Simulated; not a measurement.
# La8ScGa7O24: geometry relaxation (part 1 of 2)

System: La8ScGa7O24 (defect cell, 40 atoms in the cell).
Method: DFT, PBEsol, PAW, plane waves.

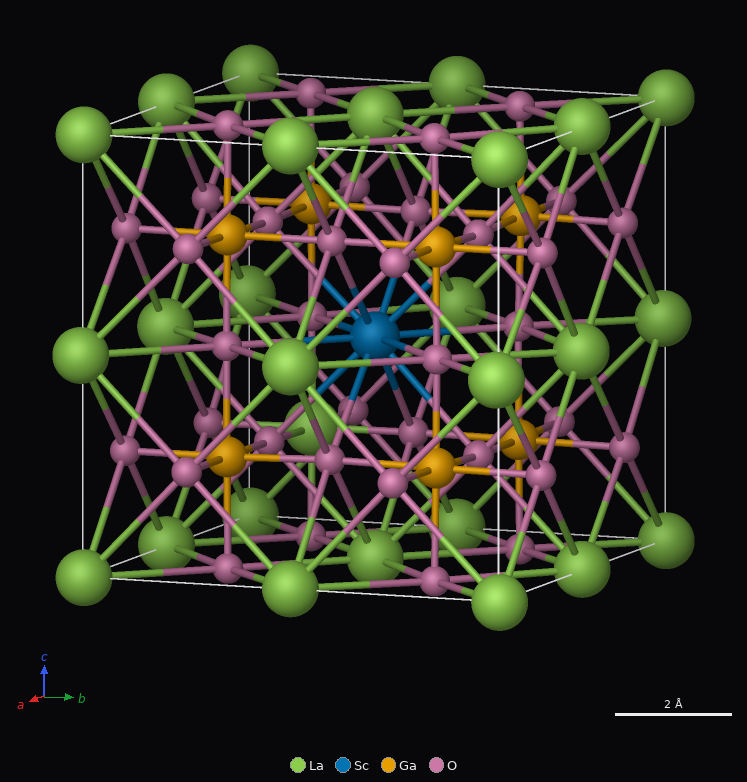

Figure 1. The input geometry (ball-and-stick view of the cell of the calculation, seen slightly off an axis).

The input
```yaml
crystal:
  lattice:
    - [7.729308, 0.000000, 0.000000]
    - [0.000000, 7.729308, 0.000000]
    - [0.000000, 0.000000, 7.729308]
  atoms:
    - { symbol: La, position: [0.000159, 0.002907, 0.998424] }
    - { symbol: La, position: [0.004084, 0.996645, 0.500486] }
    - { symbol: La, position: [0.999865, 0.499421, 0.000947] }
    - { symbol: La, position: [0.998082, 0.498860, 0.501704] }
    - { symbol: La, position: [0.498442, 0.000267, 0.003050] }
    - { symbol: La, position: [0.499742, 0.998706, 0.495832] }
    - { symbol: La, position: [0.499329, 0.502809, 0.001030] }
    - { symbol: La, position: [0.250647, 0.252018, 0.247457] }
    - { symbol: Sc, position: [0.499678, 0.502163, 0.501177] }
    - { symbol: Ga, position: [0.250024, 0.249049, 0.752022] }
    - { symbol: Ga, position: [0.247485, 0.746788, 0.246870] }
    - { symbol: Ga, position: [0.247098, 0.752718, 0.753225] }
    - { symbol: Ga, position: [0.751010, 0.246838, 0.250413] }
    - { symbol: Ga, position: [0.753294, 0.248440, 0.752037] }
    - { symbol: Ga, position: [0.748486, 0.748761, 0.252773] }
    - { symbol: Ga, position: [0.752810, 0.750243, 0.752803] }
    - { symbol: O, position: [0.246960, 0.246779, 0.001151] }
    - { symbol: O, position: [0.250030, 0.250360, 0.498669] }
    - { symbol: O, position: [0.248303, 0.749980, 0.000027] }
    - { symbol: O, position: [0.249057, 0.746895, 0.503170] }
    - { symbol: O, position: [0.751092, 0.249309, 0.998576] }
    - { symbol: O, position: [0.748231, 0.245189, 0.500357] }
    - { symbol: O, position: [0.750277, 0.746342, 0.997269] }
    - { symbol: O, position: [0.752975, 0.752695, 0.499280] }
    - { symbol: O, position: [0.000624, 0.250035, 0.250620] }
    - { symbol: O, position: [0.997015, 0.251993, 0.754556] }
    - { symbol: O, position: [0.001430, 0.746511, 0.253162] }
    - { symbol: O, position: [0.000534, 0.750797, 0.751482] }
    - { symbol: O, position: [0.503979, 0.249965, 0.250698] }
    - { symbol: O, position: [0.500109, 0.244697, 0.746081] }
    - { symbol: O, position: [0.502635, 0.752729, 0.246856] }
    - { symbol: O, position: [0.502703, 0.752558, 0.745510] }
    - { symbol: O, position: [0.249595, 0.002503, 0.243493] }
    - { symbol: O, position: [0.251955, 0.999134, 0.750594] }
    - { symbol: O, position: [0.251317, 0.495582, 0.249656] }
    - { symbol: O, position: [0.252978, 0.501945, 0.750164] }
    - { symbol: O, position: [0.751426, 0.002650, 0.250317] }
    - { symbol: O, position: [0.747259, 0.004413, 0.752357] }
    - { symbol: O, position: [0.752218, 0.495466, 0.257490] }
    - { symbol: O, position: [0.749944, 0.499557, 0.751713] }
  symmetry: { detect: false }
kpoints:
  mp_grid: { grid: [1, 1, 1], shift: [0.25, 0.25, 0.25] }
hamiltonian:
  xc: pbesol
scf:
  occupations: { method: fermi_dirac, width: 0.01 }
relax:
  f_tol: 0.03
  max_steps: 80
  escape_saddle: false
  adjacent_minimum: "off"
output:
  forces: true
  eigenvalues: true
  populations: true
  write_density: true
  write_potential: true
  elf: true
  volumetric_format: npy
```

Launch command:
```bash
dft run in.yaml --threads 8 --pin off --max-ram 13300MiB --runs-dir r --events-out ev --progress --plain
```

Log
```
La: projections on atomic orbitals take those of the free atom [Kr 4d10] 4f0 5s2 5p6 5d1 6s2, of charge +0.00 (hamiltonian.pseudopotentials.projection_atoms); the dataset's partial waves leave at most 1.9e-5 of an orbital's norm unspanned inside its sphere
Pseudopotentials: kind: paw
Functional definition: PBEsol
  exchange = pbesol_x
  correlation = pbesol_c
Crystal: 40 atoms, lattice volume = 461.766 Å³
Basis set: ecut = 420 eV, 9045 PW (Γ), exchange–correlation on 108×108×108 points (8 copies of the dense FFT grid, shifted against one another)
Bands: 207, of which v1, the nominal top of the filled ones, is band 167 counted from 1 (166 counted from 0)
Symmetry: 1 space group operations
k-points: 1
Non-local potential: La, projectors of the file, l = 0: 3, l = 1: 2, l = 2: 2, l = 3: 3
Non-local potential: Sc, projectors of the file, l = 0: 3, l = 1: 2, l = 2: 3, l = 3: 1
Non-local potential: Ga, projectors of the file, l = 0: 2, l = 1: 2, l = 2: 3, l = 3: 1
Non-local potential: O, projectors of the file, l = 0: 2, l = 1: 2, l = 2: 1
PAW form: soft (Blöchl's): semilocal exchange-correlation on the pseudo side does not see the compensation charge
PAW frozen core: La, regenerated for the run's functional, and the local potential with it (the file was generated under x = pbe(κ = 0.804, μ = 0.2195149727645171), c = pbe(β = 0.06672455060314922))
PAW frozen core: Sc, regenerated for the run's functional, and the local potential with it (the file was generated under x = pbe(κ = 0.804, μ = 0.2195149727645171), c = pbe(β = 0.06672455060314922))
PAW frozen core: Ga, regenerated for the run's functional, and the local potential with it (the file was generated under x = pbe(κ = 0.804, μ = 0.2195149727645171), c = pbe(β = 0.06672455060314922))
PAW frozen core: O, regenerated for the run's functional, and the local potential with it (the file was generated under x = pbe(κ = 0.804, μ = 0.2195149727645171), c = pbe(β = 0.06672455060314922))
PAW one-centre angular grid: La, 590 points (default); XC on 64 Gauss nodes
PAW one-centre angular grid: Sc, 590 points (default); XC on 64 Gauss nodes
PAW one-centre angular grid: Ga, 590 points (default); XC on 64 Gauss nodes
PAW one-centre angular grid: O, 110 points (default); XC on 64 Gauss nodes
Initial density: superposition of atomic densities (neutral atoms: chi_scale 0, normalization atom), corrected by the library's trained network
Initial wavefunctions: pseudopotential atomic-orbital guess
Functional: x = pbesol(κ = 0.804, μ = 0.12345679012345678), c = pbesol(β = 0.046)
SCF iter   1: F=—  HF=-91099.262992 eV  |F-HF|=—  |Δ(HF+E_count)|=         —  Δρ=1.88e-2  dr2=1.54e0  ethr=1.77e-3  ⟨swp⟩=4.0  Hψ=775  notcnv=0
preconditioner: auto → Resta (q_TF=auto, 2.585 Å⁻¹)  ε∞=6.6  [insulator: Δε(μ)=0.823 eV  Ē_g=12.981 eV  σ=0.010 eV  W_gap=1.00  n_scr=146 (ndim 8)  ℏωp=30.8 eV  f_vac=0.000  D(μ)=0.00/eV (n_scr^D=0)  ε∞_Penn≈6.6]
SCF iter   2: F=—  HF=-91098.890391 eV  |F-HF|=—  |Δ(HF+E_count)|=   3.73e-1  Δρ=5.05e-3  dr2=1.40e-1  ethr=4.60e-4  ⟨swp⟩=3.0  Hψ=392  notcnv=0  defer=35
SCF iter   3: F=—  HF=-91098.869324 eV  |F-HF|=—  |Δ(HF+E_count)|=   2.11e-2  Δρ=2.52e-3  dr2=4.10e-2  ethr=4.18e-5  ⟨swp⟩=4.0  Hψ=346  notcnv=0  defer=35
SCF iter   4: F=—  HF=-91098.861384 eV  |F-HF|=—  |Δ(HF+E_count)|=   7.94e-3  Δρ=7.14e-4  dr2=2.15e-3  ethr=1.23e-5  ⟨swp⟩=3.0  Hψ=311  notcnv=0  defer=35
SCF iter   5: F=—  HF=-91098.861500 eV  |F-HF|=—  |Δ(HF+E_count)|=   1.17e-4  Δρ=2.74e-4  dr2=5.02e-4  ethr=6.42e-7  ⟨swp⟩=2.0  Hψ=362  notcnv=0  defer=35
SCF iter   6: F=—  HF=-91098.861383 eV  |F-HF|=—  |Δ(HF+E_count)|=   1.18e-4  Δρ=9.49e-5  dr2=7.47e-5  ethr=1.50e-7  ⟨swp⟩=2.0  Hψ=325  notcnv=0  defer=35
SCF iter   7: F=-91098.861365 eV  HF=-91098.861372 eV  |F-HF|=7.37e-6  |Δ(HF+E_count)|=   1.01e-5  Δρ=4.98e-5  dr2=9.92e-6  ethr=6.74e-9  ⟨swp⟩=22.0  Hψ=2321  notcnv=0
SCF 1 converged in 7 iterations: F = -91098.861365 eV  dr2 = 9.92e-6
  greatest PAW one-centre occupation: 0.998 electrons in one spin orbital (limit 2), on the Ga atom at site 12 (counted from 0), in its partial waves of l = 2
relax step   1: F+E_penalty+E_count = -91098.86136506 eV  Δ(F+E_penalty+E_count) = +0.000e0 eV  max|allowed force component| = 1.141e1 eV/Å  Δτ_max = 0.0000 Å  (7 SCF iters, dr2 threshold 2.25e-5 eV, accepted)
Initial density: handed on by an earlier stage of this run
Initial wavefunctions: those handed on with the density
iter 1 solved again at ethr=4.00e-4 eV; its pass at ethr=3.10e-3 eV (dr2=1.33e0 eV) is discarded
SCF iter   1: F=—  HF=-91105.346464 eV  |F-HF|=—  |Δ(HF+E_count)|=         —  Δρ=1.67e-2  dr2=1.37e0  ethr=4.00e-4  ⟨swp⟩=1.0  Hψ=881  notcnv=0  defer=1
preconditioner: auto → Resta (q_TF=auto, 2.585 Å⁻¹)  ε∞=6.7  [insulator: Δε(μ)=1.333 eV  Ē_g=12.927 eV  σ=0.010 eV  W_gap=1.00  n_scr=146 (ndim 8)  ℏωp=30.8 eV  f_vac=0.000  D(μ)=0.00/eV (n_scr^D=0)  ε∞_Penn≈6.7]
SCF iter   2: F=—  HF=-91105.036741 eV  |F-HF|=—  |Δ(HF+E_count)|=   3.10e-1  Δρ=7.40e-3  dr2=3.42e-1  ethr=4.00e-4  ⟨swp⟩=2.0  Hψ=333  notcnv=0  defer=1
SCF iter   3: F=—  HF=-91104.965355 eV  |F-HF|=—  |Δ(HF+E_count)|=   7.14e-2  Δρ=2.49e-3  dr2=3.62e-2  ethr=1.02e-4  ⟨swp⟩=2.0  Hψ=333  notcnv=0  defer=33
SCF iter   4: F=—  HF=-91104.958134 eV  |F-HF|=—  |Δ(HF+E_count)|=   7.22e-3  Δρ=7.09e-4  dr2=3.60e-3  ethr=1.08e-5  ⟨swp⟩=2.0  Hψ=377  notcnv=0  defer=35
SCF iter   5: F=—  HF=-91104.957269 eV  |F-HF|=—  |Δ(HF+E_count)|=   8.65e-4  Δρ=4.11e-4  dr2=6.96e-4  ethr=1.08e-6  ⟨swp⟩=2.0  Hψ=333  notcnv=0  defer=35
SCF iter   6: F=—  HF=-91104.957115 eV  |F-HF|=—  |Δ(HF+E_count)|=   1.54e-4  Δρ=1.15e-4  dr2=7.36e-5  ethr=2.08e-7  ⟨swp⟩=2.0  Hψ=332  notcnv=0  defer=35
SCF iter   7: F=-91104.957107 eV  HF=-91104.957111 eV  |F-HF|=4.05e-6  |Δ(HF+E_count)|=   4.17e-6  Δρ=3.53e-5  dr2=5.15e-6  ethr=2.20e-8  ⟨swp⟩=21.0  Hψ=2335  notcnv=0
SCF 2 converged in 7 iterations: F = -91104.957107 eV  dr2 = 5.15e-6
  greatest PAW one-centre occupation: 0.998 electrons in one spin orbital (limit 2), on the Ga atom at site 13 (counted from 0), in its partial waves of l = 2
relax step   2: F+E_penalty+E_count = -91104.95710668 eV  Δ(F+E_penalty+E_count) = -6.096e0 eV  max|allowed force component| = 1.789e0 eV/Å  Δτ_max = 0.1934 Å  (7 SCF iters, dr2 threshold 1.00e-4 eV, accepted)
SCF iter   1: F=—  HF=-91105.475826 eV  |F-HF|=—  |Δ(HF+E_count)|=         —  Δρ=3.93e-3  dr2=5.72e-2  ethr=3.12e-4  ⟨swp⟩=4.0  Hψ=447  notcnv=0  defer=35
preconditioner: auto → Resta (q_TF=auto, 2.585 Å⁻¹)  ε∞=6.7  [insulator: Δε(μ)=1.761 eV  Ē_g=12.926 eV  σ=0.010 eV  W_gap=1.00  n_scr=146 (ndim 8)  ℏωp=30.8 eV  f_vac=0.000  D(μ)=0.00/eV (n_scr^D=0)  ε∞_Penn≈6.7]
relax step   3: F+E_penalty+E_count = -91105.46084724 eV  Δ(F+E_penalty+E_count) = -5.037e-1 eV  max|allowed force component| = 9.161e-1 eV/Å  Δτ_max = 0.0906 Å  (6 SCF iters, dr2 threshold 1.00e-4 eV, accepted)
preconditioner: auto → Resta (q_TF=auto, 2.585 Å⁻¹)  ε∞=6.2  [insulator: Δε(μ)=2.088 eV  Ē_g=13.868 eV  σ=0.010 eV  W_gap=1.00  n_scr=146 (ndim 8)  ℏωp=31.5 eV  f_vac=0.000  D(μ)=0.00/eV (n_scr^D=0)  ε∞_Penn≈6.2]
relax step   4: F+E_penalty+E_count = -91106.06871406 eV  Δ(F+E_penalty+E_count) = -6.079e-1 eV  max|allowed force component| = 8.811e-1 eV/Å  Δτ_max = 0.1998 Å  (6 SCF iters, dr2 threshold 5.25e-5 eV, accepted)
preconditioner: auto → Resta (q_TF=auto, 2.585 Å⁻¹)  ε∞=6.1  [insulator: Δε(μ)=2.470 eV  Ē_g=13.951 eV  σ=0.010 eV  W_gap=1.00  n_scr=146 (ndim 8)  ℏωp=31.5 eV  f_vac=0.002  D(μ)=0.00/eV (n_scr^D=0)  ε∞_Penn≈6.1]
relax step   5: F+E_penalty+E_count = -91106.84041880 eV  Δ(F+E_penalty+E_count) = -7.717e-1 eV  max|allowed force component| = 1.011e0 eV/Å  Δτ_max = 0.1966 Å  (6 SCF iters, dr2 threshold 1.00e-4 eV, accepted)
preconditioner: auto → Resta (q_TF=auto, 2.585 Å⁻¹)  ε∞=6.0  [insulator: Δε(μ)=2.954 eV  Ē_g=14.082 eV  σ=0.010 eV  W_gap=1.00  n_scr=146 (ndim 8)  ℏωp=31.5 eV  f_vac=0.004  D(μ)=0.00/eV (n_scr^D=0)  ε∞_Penn≈6.0]
relax step   6: F+E_penalty+E_count = -91108.02010115 eV  Δ(F+E_penalty+E_count) = -1.180e0 eV  max|allowed force component| = 9.931e-1 eV/Å  Δτ_max = 0.1949 Å  (6 SCF iters, dr2 threshold 1.00e-4 eV, accepted)
preconditioner: auto → Resta (q_TF=auto, 2.585 Å⁻¹)  ε∞=5.9  [insulator: Δε(μ)=3.420 eV  Ē_g=14.280 eV  σ=0.010 eV  W_gap=1.00  n_scr=146 (ndim 8)  ℏωp=31.5 eV  f_vac=0.005  D(μ)=0.00/eV (n_scr^D=0)  ε∞_Penn≈5.9]
relax step   7: F+E_penalty+E_count = -91109.70497034 eV  Δ(F+E_penalty+E_count) = -1.685e0 eV  max|allowed force component| = 1.235e0 eV/Å  Δτ_max = 0.2000 Å  (6 SCF iters, dr2 threshold 1.00e-4 eV, accepted)
preconditioner: auto → Resta (q_TF=auto, 2.585 Å⁻¹)  ε∞=5.7  [insulator: Δε(μ)=3.535 eV  Ē_g=14.555 eV  σ=0.010 eV  W_gap=1.00  n_scr=146 (ndim 8)  ℏωp=31.5 eV  f_vac=0.004  D(μ)=0.00/eV (n_scr^D=0)  ε∞_Penn≈5.7]
relax step   8: F+E_penalty+E_count = -91111.06154245 eV  Δ(F+E_penalty+E_count) = -1.357e0 eV  max|allowed force component| = 9.346e-1 eV/Å  Δτ_max = 0.1953 Å  (7 SCF iters, dr2 threshold 1.00e-4 eV, accepted)
preconditioner: auto → Resta (q_TF=auto, 2.585 Å⁻¹)  ε∞=5.5  [insulator: Δε(μ)=3.443 eV  Ē_g=14.789 eV  σ=0.010 eV  W_gap=1.00  n_scr=146 (ndim 8)  ℏωp=31.5 eV  f_vac=0.001  D(μ)=0.00/eV (n_scr^D=0)  ε∞_Penn≈5.5]
relax step   9: F+E_penalty+E_count = -91111.95122365 eV  Δ(F+E_penalty+E_count) = -8.897e-1 eV  max|allowed force component| = 4.392e-1 eV/Å  Δτ_max = 0.2000 Å  (7 SCF iters, dr2 threshold 1.00e-4 eV, accepted)
preconditioner: auto → Resta (q_TF=auto, 2.585 Å⁻¹)  ε∞=5.5  [insulator: Δε(μ)=3.428 eV  Ē_g=14.901 eV  σ=0.010 eV  W_gap=1.00  n_scr=146 (ndim 8)  ℏωp=31.5 eV  f_vac=0.001  D(μ)=0.00/eV (n_scr^D=0)  ε∞_Penn≈5.5]
relax step  10: F+E_penalty+E_count = -91112.37917902 eV  Δ(F+E_penalty+E_count) = -4.280e-1 eV  max|allowed force component| = 4.344e-1 eV/Å  Δτ_max = 0.2000 Å  (6 SCF iters, dr2 threshold 4.26e-5 eV, accepted)
preconditioner: auto → Resta (q_TF=auto, 2.585 Å⁻¹)  ε∞=5.4  [insulator: Δε(μ)=3.498 eV  Ē_g=14.949 eV  σ=0.010 eV  W_gap=1.00  n_scr=146 (ndim 8)  ℏωp=31.5 eV  f_vac=0.000  D(μ)=0.00/eV (n_scr^D=0)  ε∞_Penn≈5.4]
relax step  11: F+E_penalty+E_count = -91112.70806435 eV  Δ(F+E_penalty+E_count) = -3.289e-1 eV  max|allowed force component| = 4.161e-1 eV/Å  Δτ_max = 0.1962 Å  (6 SCF iters, dr2 threshold 4.17e-5 eV, accepted)
preconditioner: auto → Resta (q_TF=auto, 2.585 Å⁻¹)  ε∞=5.4  [insulator: Δε(μ)=3.664 eV  Ē_g=14.993 eV  σ=0.010 eV  W_gap=1.00  n_scr=146 (ndim 8)  ℏωp=31.5 eV  f_vac=0.000  D(μ)=0.00/eV (n_scr^D=0)  ε∞_Penn≈5.4]
relax step  12: F+E_penalty+E_count = -91112.99943998 eV  Δ(F+E_penalty+E_count) = -2.914e-1 eV  max|allowed force component| = 2.429e-1 eV/Å  Δτ_max = 0.2000 Å  (6 SCF iters, dr2 threshold 1.00e-4 eV, accepted)
preconditioner: auto → Resta (q_TF=auto, 2.585 Å⁻¹)  ε∞=5.4  [insulator: Δε(μ)=3.848 eV  Ē_g=14.993 eV  σ=0.010 eV  W_gap=1.00  n_scr=146 (ndim 8)  ℏωp=31.5 eV  f_vac=0.000  D(μ)=0.00/eV (n_scr^D=0)  ε∞_Penn≈5.4]
relax step  13: F+E_penalty+E_count = -91113.11336674 eV  Δ(F+E_penalty+E_count) = -1.139e-1 eV  max|allowed force component| = 1.064e-1 eV/Å  Δτ_max = 0.2000 Å  (7 SCF iters, dr2 threshold 2.01e-5 eV, accepted)
preconditioner: auto → Resta (q_TF=auto, 2.585 Å⁻¹)  ε∞=5.4  [insulator: Δε(μ)=3.917 eV  Ē_g=14.979 eV  σ=0.010 eV  W_gap=1.00  n_scr=146 (ndim 8)  ℏωp=31.5 eV  f_vac=0.000  D(μ)=0.00/eV (n_scr^D=0)  ε∞_Penn≈5.4]
relax step  14: F+E_penalty+E_count = -91113.16213689 eV  Δ(F+E_penalty+E_count) = -4.877e-2 eV  max|allowed force component| = 2.810e-2 eV/Å  Δτ_max = 0.1540 Å  (7 SCF iters, dr2 threshold 2.18e-6 eV, accepted)
preconditioner: auto → Resta (q_TF=auto, 2.585 Å⁻¹)  ε∞=5.4  [insulator: Δε(μ)=3.899 eV  Ē_g=14.964 eV  σ=0.010 eV  W_gap=1.00  n_scr=146 (ndim 8)  ℏωp=31.5 eV  f_vac=0.000  D(μ)=0.00/eV (n_scr^D=0)  ε∞_Penn≈5.4]
relax step  15: F+E_penalty+E_count = -91113.16213726 eV  Δ(F+E_penalty+E_count) = -3.738e-7 eV  max|allowed force component| = 2.775e-2 eV/Å  Δτ_max = 0.0000 Å  (4 SCF iters, accepted)
preconditioner: auto → Resta (q_TF=auto, 2.585 Å⁻¹)  ε∞=5.4  [insulator: Δε(μ)=3.937 eV  Ē_g=14.966 eV  σ=0.010 eV  W_gap=1.00  n_scr=146 (ndim 8)  ℏωp=31.5 eV  f_vac=0.000  D(μ)=0.00/eV (n_scr^D=0)  ε∞_Penn≈5.4]
relax step  16: F+E_penalty+E_count = -91113.15676719 eV  Δ(F+E_penalty+E_count) = +5.370e-3 eV  max|allowed force component| = 2.278e-1 eV/Å  Δτ_max = 0.0640 Å  (8 SCF iters, rejected (line search))
preconditioner: auto → Resta (q_TF=auto, 2.585 Å⁻¹)  ε∞=5.4  [insulator: Δε(μ)=3.874 eV  Ē_g=14.967 eV  σ=0.010 eV  W_gap=1.00  n_scr=146 (ndim 8)  ℏωp=31.5 eV  f_vac=0.000  D(μ)=0.00/eV (n_scr^D=0)  ε∞_Penn≈5.4]
SCF iter   3: F=—  HF=-91113.162711 eV  |F-HF|=—  |Δ(HF+E_count)|=   1.27e-3  Δρ=5.56e-4  dr2=1.51e-3  ethr=1.85e-6  ⟨swp⟩=3.0  Hψ=316  notcnv=0  defer=33
SCF iter   4: F=—  HF=-91113.162408 eV  |F-HF|=—  |Δ(HF+E_count)|=   3.04e-4  Δρ=1.23e-4  dr2=6.35e-5  ethr=4.52e-7  ⟨swp⟩=2.0  Hψ=246  notcnv=0  defer=33
SCF iter   5: F=—  HF=-91113.162929 eV  |F-HF|=—  |Δ(HF+E_count)|=   5.21e-4  Δρ=5.72e-5  dr2=1.18e-5  ethr=1.90e-8  ⟨swp⟩=2.0  Hψ=361  notcnv=0  defer=33
SCF iter   6: F=—  HF=-91113.162926 eV  |F-HF|=—  |Δ(HF+E_count)|=   2.54e-6  Δρ=1.70e-5  dr2=9.28e-7  ethr=3.53e-9  ⟨swp⟩=2.0  Hψ=332  notcnv=0  defer=33
SCF iter   7: F=-91113.162927 eV  HF=-91113.162927 eV  |F-HF|=1.38e-8  |Δ(HF+E_count)|=   2.79e-7  Δρ=4.95e-6  dr2=9.45e-8  ethr=2.99e-11  ⟨swp⟩=16.0  Hψ=1902  notcnv=0
SCF 17 converged in 7 iterations: F = -91113.162927 eV  dr2 = 9.45e-8
  greatest PAW one-centre occupation: 0.998 electrons in one spin orbital (limit 2), on the Sc atom at site 8 (counted from 0), in its partial waves of l = 0
```

The PBEsol relaxation behind this (40 atoms in its input) needed 74 s of wall time on 8 threads of Intel Xeon Platinum 8259CL. The host was shared, and the program was a development build.
